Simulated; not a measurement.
## How the smearing shapes the phonons of LaAg (Pm-3m)

Wanted: frequencies of LaAg (Pm-3m) solved wavevector by wavevector at several smearings.

Main program and level: unnamed code; DFT PBEsol, scalar-relativistic, plane waves, PAW; PAW set soft_1.

**1. Set-up**

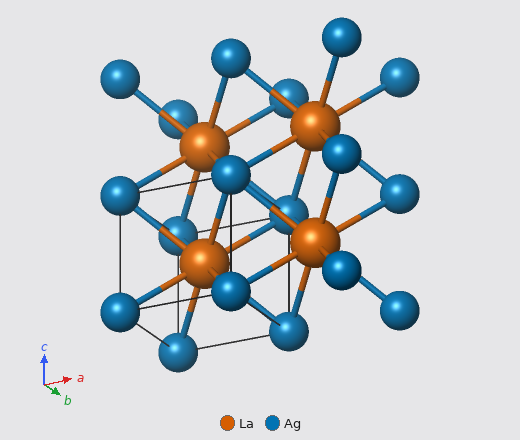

The starting structure, seen from a free direction (lanthanum orange, silver blue). 2×1×2 cells are drawn. Some periodic images of atoms are drawn too.

**2. Relaxing cell and atoms**

The structure is brought to rest under this functional.

Input file input.yaml:

```yaml
crystal:
  lattice:
    - [3.76, 0.0, 0.0]
    - [0.0, 3.76, 0.0]
    - [0.0, 0.0, 3.76]
  atoms:
    - { symbol: La, position: [0.5, 0.5, 0.5] }
    - { symbol: Ag, position: [0.0, 0.0, 0.0] }
kpoints:
  mp_grid: { grid: [8, 8, 8] }
hamiltonian:
  xc: pbesol
  pseudopotentials: { kind: paw, paw: { folder: soft_1 }, xc_functional: pbe }
scf:
  occupations: { method: gaussian, width: 0.1 }
output:
  forces: true
  stress: true
  eigenvalues: true
relax:
  adjacent_minimum: "off"
  f_tol: 0.005
  max_steps: 80
  cell: { stress_tol: 0.05 }
```

The run is started by

```bash
> dft run input.yaml --threads 4 --pin off --max-ram 12288MiB --backend cpu --events-out ev --progress --plain --runs-dir out
```

Numbers of over 12 decimals in the logs are rounded to 6 here.

The program printed:

```text
[the first part of the log is left out]
  E_xc         = -300.088127
  E_vxc        = -345.793650  (∫ρ·V_xc dr)
  E_paw        = -9216.399263  (= ΣΔE_a)
  E_vpaw       = -574.591361  (= ΣTr[D̂ρ^β])
  E_aug_tail   = 0.000360  (compensation charges beyond the density's cutoff)
  E_ewald      = -3269.316675
  E_core_change = 0.491776  (= ΣΔE_core)
  E_smearing   = -0.008286  (= −TS)
  E_closure    = -0.000000  (closes the sum)
  Σ components = -13684.239600   (vs F -13684.239600, Δ=0.00e0)
--- Forces (eV/Å), atoms counted from 1 ---
  atom   1  La     0.00000000    -0.00000000     0.00000000
  atom   2  Ag    -0.00000000    -0.00000000     0.00000000
  max |Σ_I F_I| component: 5.26e-30 eV/Å
--- Stress (GPa, compression-positive) ---
       -0.001673      -0.000000      -0.000000
        0.000000      -0.001673      -0.000000
       -0.000000      -0.000000      -0.001673
  P = ⅓ Tr σ = -0.0017 GPa (-0.017 kbar)
--- Band table (eV; the first three rows and the last of 35) ---
  k-point 0: bands = ["-78.9476", "-42.4165", "-42.4165", "-42.4165", "-19.6003", "-2.9331", "-2.9331", "-2.9331", "8.0392", "8.0392", "8.0761", "8.7225", "8.7225", "8.7225", "13.5810", "13.5810", "15.0065", "15.0065", "15.0065"]
  k-point 1: bands = ["-78.9476", "-42.4170", "-42.4165", "-42.4165", "-19.5902", "-3.0670", "-2.9244", "-2.9244", "8.0750", "8.1455", "8.3483", "8.7191", "8.7191", "8.7305", "13.5356", "13.7043", "14.9132", "15.0007", "15.0007"]
  k-point 2: bands = ["-78.9476", "-42.4180", "-42.4164", "-42.4164", "-19.5657", "-3.3720", "-2.9032", "-2.9032", "8.1643", "8.4001", "8.7138", "8.7138", "8.7499", "9.0729", "13.4204", "13.6867", "14.7560", "14.9687", "14.9687"]
  k-point 34: bands = ["-78.9474", "-42.4189", "-42.4189", "-42.4189", "-19.4029", "-3.5277", "-3.5277", "-3.5277", "8.6719", "8.6719", "8.6719", "9.1366", "9.1366", "11.6277", "11.6277", "11.6277", "13.4853", "15.0585", "15.0585"]
--- Relaxed structure (3 steps of the walk, 3 accepted, 1 SCFs on fresh bases) ---
  F+E_penalty+E_count = -13684.23959962 eV   max|allowed force component| = 2.892e-30 eV/Å   (the final SCF, on the basis selected at the relaxed cell)
  cell:  # Å, volume = 52.7321 Å³
    - [3.749946, 0, 0]
    - [0, 3.749946, 0]
    - [0, 0, 3.749946]
  atoms:
    - { symbol: La, position: [0.5, 0.5, 0.5] }
    - { symbol: Ag, position: [0, 0, 0.0] }
```

The job ended after 2.3 s (4 threads of Intel Xeon Platinum 8488C (Sapphire Rapids), shared host; peak memory 0.53 GiB).

Relaxation path:

```tsv
step	energy less that of the first step (eV)	largest force component (eV/Å)	pressure (GPa)	volume (Å³)
1	0.0000	0.0000	-0.47	53.16
2	-0.0006	0.0000	0.17	52.58
3	-0.0007	0.0000	0.00	52.73
4	-0.0006	0.0000	0.00	52.73
```

The log counts 1 steps on a newly chosen plane-wave basis, not all of them marked here; energy and pressure can jump at such steps.

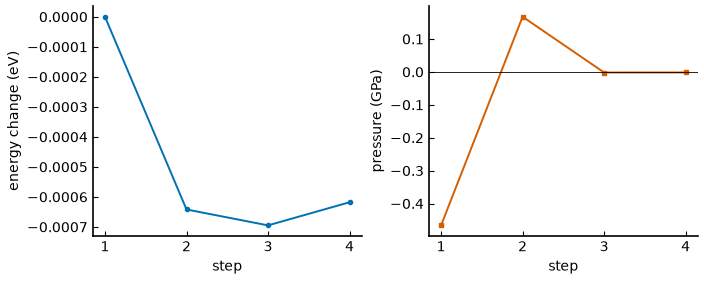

Energy and pressure along the relaxation.

```tsv
conventional cell, symmetrised	before	after	change
a (Å)	3.760	3.750	-0.3 %
b (Å)	3.760	3.750	-0.3 %
c (Å)	3.760	3.750	-0.3 %
volume (Å³/atom)	26.58	26.37	-0.8 %
```

Final coordinates:

```cif
data_structure
_symmetry_space_group_name_H-M 'P 1'
_symmetry_Int_Tables_number 1
_cell_length_a 3.7499
_cell_length_b 3.7499
_cell_length_c 3.7499
_cell_angle_alpha 90.000
_cell_angle_beta 90.000
_cell_angle_gamma 90.000
_cell_volume 52.73
loop_
_atom_site_label
_atom_site_type_symbol
_atom_site_fract_x
_atom_site_fract_y
_atom_site_fract_z
_atom_site_occupancy
La1 La 0.50000 0.50000 0.50000 1
Ag2 Ag 0.00000 0.00000 0.00000 1
```

This step gave:

| Quantity | Value |
| --- | --- |
| pressure | -0.001673 GPa |
| volume per atom | 26.37 Å³/atom |
| metallic on mesh | yes |
| gap on the k-mesh | 0 eV |

The largest force is now zero by symmetry and the largest stress component 0.0017 GPa, small enough for phonons.

**3. Wavevectors along a line: Fermi–Dirac smearing of 0.1 eV**

The smearing blurs the Fermi surface that screens the phonons; a Fermi–Dirac width is an electronic temperature.

Input file input.yaml:

```yaml
crystal:
  lattice:
    - [3.7499462575, 0.0, 0.0]
    - [0.0, 3.7499462575, 0.0]
    - [0.0, 0.0, 3.7499462575]
  atoms:
    - { symbol: La, position: [0.5, 0.5, 0.5] }
    - { symbol: Ag, position: [0.0, 0.0, 0.0] }
kpoints:
  mp_grid: { grid: [16, 16, 16] }
hamiltonian:
  xc: pbesol
  pseudopotentials: { kind: paw, paw: { folder: soft_1 }, xc_functional: pbe }
scf:
  occupations: { method: fermi_dirac, width: 0.1 }
output:
  eigenvalues: true
phonons:
  method: dfpt
  qpoints:
    - [0, 0, 0]
    - [0.0, 0.0625, 0.0]
    - [0.0, 0.1875, 0.0]
    - [0.0, 0.3125, 0.0]
    - [0.0, 0.4375, 0.0]
```

The program printed:

```text
[...]
Crystal: 2 atoms, lattice volume = 52.732 Å³
Basis set: ecut = 420 eV, 1021 PW (Γ), exchange–correlation on 54×54×54 points (8 copies of the dense FFT grid, shifted against one another)
Bands: 19, of which v1, the nominal top of the filled ones, is band 15 counted from 1 (14 counted from 0)
Symmetry: 48 space group operations
k-points: 165 of 4096
[...]
SCF iter   1: F=—  HF=-13689.334561 eV  |F-HF|=—  |Δ(HF+E_count)|=         —  Δρ=2.48e-1  dr2=5.38e1  ethr=3.10e-3  ⟨swp⟩=5.8  Hψ=43929  notcnv=0  defer=68
automatic band count: the SCF goes on with 23 bands, as 19 were too few: the levels above may hold too much charge
[...]
SCF iter   2: F=—  HF=-13686.490691 eV  |F-HF|=—  |Δ(HF+E_count)|=    2.84e0  Δρ=1.39e-1  dr2=1.78e1  ethr=3.10e-3  ⟨swp⟩=2.2  Hψ=9961  notcnv=0  defer=320
[...]
SCF iter  13: F=-13684.258275 eV  HF=-13684.258275 eV  |F-HF|=0.00e0  |Δ(HF+E_count)|=    0.00e0  Δρ=6.01e-8  dr2=2.09e-12  ethr=1.00e-12  ⟨swp⟩=12.5  Hψ=23211  notcnv=0
SCF 1 converged in 13 iterations: F = -13684.258275 eV  dr2 = 2.09e-12
[...]
NSCF: frozen V_eff on 165 k-points
WARN: eigensolver did not converge (k=0): 1 band(s) unlocked after 20 sweeps at ethr=1.47e-12 eV (storage-precision floor; scheduled 1.00e-12 eV) (lowest unlocked band 30, counted from 0; max residual 4.40e-5 eV among the unlocked bands, 4.40e-5 eV over every band; other slots of this pass that fall short are told together in one closing line; warning suppressed until the next SCF loop or pass starts)
WARN: eigensolver did not converge in 2 slots of this pass, the one above among them; of largest residual over every band (k=0): 1 band(s) unlocked (lowest unlocked band 30, counted from 0; max residual 4.40e-5 eV among the unlocked bands, 4.40e-5 eV over every band); of lowest unlocked band (k=0): band 30
[...]
DFPT response loops at q = (0, 0, 0) (fractional): preconditioner auto → Kerker (q_TF=auto, 2.484 Å⁻¹) (partly filled bands, converged f_vac=0.000); β = 1.00, the filter's whole step (`scf.mixing.beta` (0.50) is not read by the response loops under this deck's `scf.mixing.preconditioner`; to damp them name `kerker` or `kerker_dos`, under which they read `scf.mixing.beta`, and type it under 1.00, their step now; both keys bind the ground state too); Broyden in place of MSR1
[...]
SCF converged after 13 iterations
Free energy (F): -13684.258275 eV
[...]
Internal energy: -13684.186745 eV  (E = F + TS)
E sigma→0 (E₀):  -13684.222510 eV
Entropy (-TS):   -0.071530 eV (-35.765 meV/atom)
Fermi energy:    13.395489 eV
[...]
--- Band table (eV; the first three rows and the last of 165) ---
  k-point 0: bands = [... 11 lower, 8.7117, 8.7117, 8.7117, 13.5866, 13.5866, 15.0226, 15.0226, 15.0226, ... 12 higher]
  k-point 1: bands = [... 11 lower, 8.7107, 8.7107, 8.7138, 13.5750, 13.6213, 14.9995, 15.0215, 15.0215, ... 12 higher]
  k-point 2: bands = [... 11 lower, 8.7083, 8.7083, 8.7196, 13.5414, 13.7096, 14.9286, 15.0164, 15.0164, ... 12 higher]
  k-point 164: bands = [... 11 lower, 9.1253, 9.1253, 11.6291, 11.6291, 11.6291, 13.4849, 15.0750, 15.0750, ... 12 higher]
--- Phonons (Γ-DFPT): 2 representative perturbations + reference (Σ response iterations 6) ---
  ASR residual: 1.594e-4 → 0.000e0 eV/Å²; symmetrization residual: 1.269e-6 eV/Å²
  ASR residual per site (eV/Å²): 1.59e-4 5.18e-5
  Γ frequencies (cm⁻¹): 0.00 0.00 0.00 103.23 103.23 103.23
  non-analytic LO–TO correction: not included (Born effective charges unavailable; polar crystals: no LO–TO splitting at Γ)
--- Phonons (arbitrary-q DFPT): 5 explicit q-points ---
  q = [0, 0, 0] (of the zone-centre solve; hermiticity 1.07e-6, symmetrization 3.58e-12): -0.00 -0.00 0.00 103.23 103.23 103.23
  q = [0, 0.0625, 0] (4 solved perturbations in 4032 linear systems a pass and spin channel, the states on 1296 of 4096 k-point pairs; hermiticity 1.01e-6, symmetrization 1.39e-10): 9.73 9.73 16.22 102.40 102.74 102.74
[...]
sum rule: each row above includes the acoustic sum rule's correction from the zone centre's row sums; it moved no ω² by more than (0.56 cm⁻¹)²
```

Run time: 5.3 min. Hardware: 4 threads; peak memory 4.1 GiB; 20 min of CPU time.

Reading the cycles: dr2 is the Hartree energy of the density residual (eV), the measure of convergence; HF is the Harris–Foulkes estimate of the energy, which meets the free energy F at convergence.

Each wavevector solved by linear response. The frequency by |q| along the line:

```tsv
|q| along the line (Å⁻¹)	mode 1 = mode 2 (cm⁻¹)	mode 3 (cm⁻¹)	mode 4 (cm⁻¹)	mode 5 (cm⁻¹)	mode 6 (cm⁻¹)
0.000	0	0	103	103	103
0.105	9.73	16.2	102	103	103
0.314	28.1	47.0	97.3	99.1	99.1
0.524	45.4	67.0	92.4	92.4	97.6
0.733	61.5	70.0	82.3	82.3	101
```

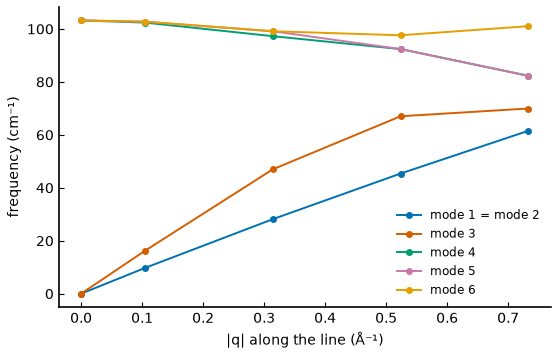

Frequency, plotted against |q| along the line.

**4. Wavevectors along a line: Fermi–Dirac smearing of 0.25 eV**

Each wavevector is solved by itself, so no interpolation smooths a dip of the branch.

Changes to input.yaml since step 3:

```diff
@@ -14,3 +14,3 @@
 scf:
-  occupations: { method: fermi_dirac, width: 0.1 }
+  occupations: { method: fermi_dirac, width: 0.25 }
 output:
```

Wider smearing eases the sum over k-points of a metal but moves the result away from its zero-temperature value.

The program printed:

```text
band count auto-derived: 25 (N_el = 30.0; filled up to band 15; 19 by the electrons, moments and atoms)
[...]
Crystal: 2 atoms, lattice volume = 52.732 Å³
Basis set: ecut = 420 eV, 1021 PW (Γ), exchange–correlation on 54×54×54 points (8 copies of the dense FFT grid, shifted against one another)
Bands: 25, of which v1, the nominal top of the filled ones, is band 15 counted from 1 (14 counted from 0)
Symmetry: 48 space group operations
k-points: 165 of 4096
[...]
SCF iter   1: F=—  HF=-13689.805236 eV  |F-HF|=—  |Δ(HF+E_count)|=         —  Δρ=2.70e-1  dr2=6.52e1  ethr=3.10e-3  ⟨swp⟩=5.7  Hψ=36411  notcnv=0  defer=256
[...]
SCF iter  14: F=-13684.442079 eV  HF=-13684.442079 eV  |F-HF|=1.82e-12  |Δ(HF+E_count)|=  7.28e-12  Δρ=3.78e-8  dr2=6.30e-13  ethr=1.00e-12  ⟨swp⟩=12.2  Hψ=29357  notcnv=0
SCF 1 converged in 14 iterations: F = -13684.442079 eV  dr2 = 6.30e-13
[...]
SCF converged after 14 iterations
Free energy (F): -13684.442079 eV
[...]
Internal energy: -13684.010703 eV  (E = F + TS)
E sigma→0 (E₀):  -13684.226391 eV
Entropy (-TS):   -0.431376 eV (-215.688 meV/atom)
Fermi energy:    13.374004 eV
[...]
--- Band table (eV; the first three rows and the last of 165) ---
  k-point 0: bands = [... 11 lower, 8.6847, 8.6847, 8.6847, 13.6100, 13.6100, 15.1300, 15.1300, 15.1300, ... 16 higher]
  k-point 1: bands = [... 11 lower, 8.6838, 8.6838, 8.6868, 13.5986, 13.6448, 15.1057, 15.1282, 15.1282, ... 16 higher]
  k-point 2: bands = [... 11 lower, 8.6815, 8.6815, 8.6926, 13.5658, 13.7326, 15.0314, 15.1203, 15.1203, ... 16 higher]
  k-point 164: bands = [... 11 lower, 9.0965, 9.0965, 11.6360, 11.6360, 11.6360, 13.5098, 15.1889, 15.1889, ... 16 higher]
[...]
ASR residual: 3.358e-4 → 0.000e0 eV/Å²; symmetrization residual: 3.572e-6 eV/Å²
  ASR residual per site (eV/Å²): 3.36e-4 6.72e-5
  Γ frequencies (cm⁻¹): 0.00 0.00 0.00 102.38 102.38 102.38
[...]
--- Phonons (arbitrary-q DFPT): 5 explicit q-points ---
[...]
```

Run time: 6.9 min. Hardware: 4 threads; peak memory 4.7 GiB.

Each wavevector solved by linear response. Table of frequency by |q| along the line:

```tsv
|q| along the line (Å⁻¹)	mode 1 = mode 2 (cm⁻¹)	mode 3 (cm⁻¹)	mode 4 = mode 5 (cm⁻¹)	mode 6 (cm⁻¹)
0.000	0	0	102	102
0.105	9.64	16.2	102	102
0.314	28.4	46.2	98.5	99.1
0.524	46.1	65.9	91.7	99.7
0.733	61.9	70.6	81.7	104
```

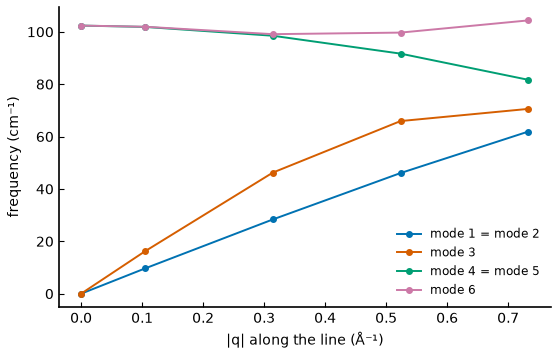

Frequency, plotted against |q| along the line.

Against step 3 (now smearing width 0.25 eV), the free energy moves by -91.9 meV an atom.

**5. Phonons along a line: Fermi–Dirac smearing of 0.04 eV**

The smearing blurs the Fermi surface that screens the phonons; a Fermi–Dirac width is an electronic temperature.

Changes to input.yaml since step 4:

```diff
@@ -14,3 +14,3 @@
 scf:
-  occupations: { method: fermi_dirac, width: 0.25 }
+  occupations: { method: fermi_dirac, width: 0.04 }
 output:
```

Narrower smearing comes nearer the zero-temperature value but asks more of the mesh.

The program printed:

```text
[...]
Crystal: 2 atoms, lattice volume = 52.732 Å³
Basis set: ecut = 420 eV, 1021 PW (Γ), exchange–correlation on 54×54×54 points (8 copies of the dense FFT grid, shifted against one another)
Bands: 19, of which v1, the nominal top of the filled ones, is band 15 counted from 1 (14 counted from 0)
Symmetry: 48 space group operations
k-points: 165 of 4096
[...]
SCF iter   1: F=—  HF=-13689.265925 eV  |F-HF|=—  |Δ(HF+E_count)|=         —  Δρ=2.44e-1  dr2=5.21e1  ethr=3.10e-3  ⟨swp⟩=3.1  Hψ=11627  notcnv=0
[...]
SCF iter  13: F=-13684.228331 eV  HF=-13684.228331 eV  |F-HF|=1.82e-12  |Δ(HF+E_count)|=  5.46e-12  Δρ=3.33e-8  dr2=8.57e-13  ethr=1.00e-12  ⟨swp⟩=5.3  Hψ=14514  notcnv=0
the search or the solves at the SCF's close seem to have found levels that the self-consistency loop had missed (the run counts 2). By its estimate they hold under 1e-12 electrons; where the run keeps them, the occupations were computed again with them
SCF 1 converged in 13 iterations: F = -13684.228331 eV  dr2 = 8.57e-13
[...]
SCF converged after 13 iterations
Free energy (F): -13684.228331 eV
[...]
Internal energy: -13684.217178 eV  (E = F + TS)
E sigma→0 (E₀):  -13684.222755 eV
Entropy (-TS):   -0.011153 eV (-5.577 meV/atom)
Fermi energy:    13.402111 eV
[...]
--- Band table (eV; the first three rows and the last of 165) ---
  k-point 0: bands = [... 11 lower, 8.7199, 8.7199, 8.7199, 13.5813, 13.5813, 15.0103, 15.0103, 15.0103, ... 4 higher]
  k-point 1: bands = [... 11 lower, 8.7190, 8.7190, 8.7220, 13.5696, 13.6161, 14.9873, 15.0092, 15.0092, ... 4 higher]
  k-point 2: bands = [... 11 lower, 8.7165, 8.7165, 8.7279, 13.5359, 13.7046, 14.9168, 15.0043, 15.0043, ... 4 higher]
  k-point 164: bands = [... 11 lower, 9.1339, 9.1339, 11.6277, 11.6277, 11.6277, 13.4848, 15.0622, 15.0622, ... 4 higher]
[...]
ASR residual: 1.085e-4 → 0.000e0 eV/Å²; symmetrization residual: 1.461e-6 eV/Å²
  ASR residual per site (eV/Å²): 1.09e-4 5.32e-5
  Γ frequencies (cm⁻¹): 0.00 0.00 0.00 103.96 103.96 103.96
[...]
--- Phonons (arbitrary-q DFPT): 5 explicit q-points ---
[...]
```

Wall time 4.9 min (4 threads); peak memory 3.7 GiB; 19 min of CPU time.

(Part 1 of 2 ends here.)

[Logs are printed without paths, hosts, clocks, repeated set-up lines and the standing remarks that a program may print on its own settings, such as how far it seeks lower states.]

[Hosts, paths, dates, database ids (printed as entryN), source tags and the programs' standing remarks are cut or masked in the printed files.]
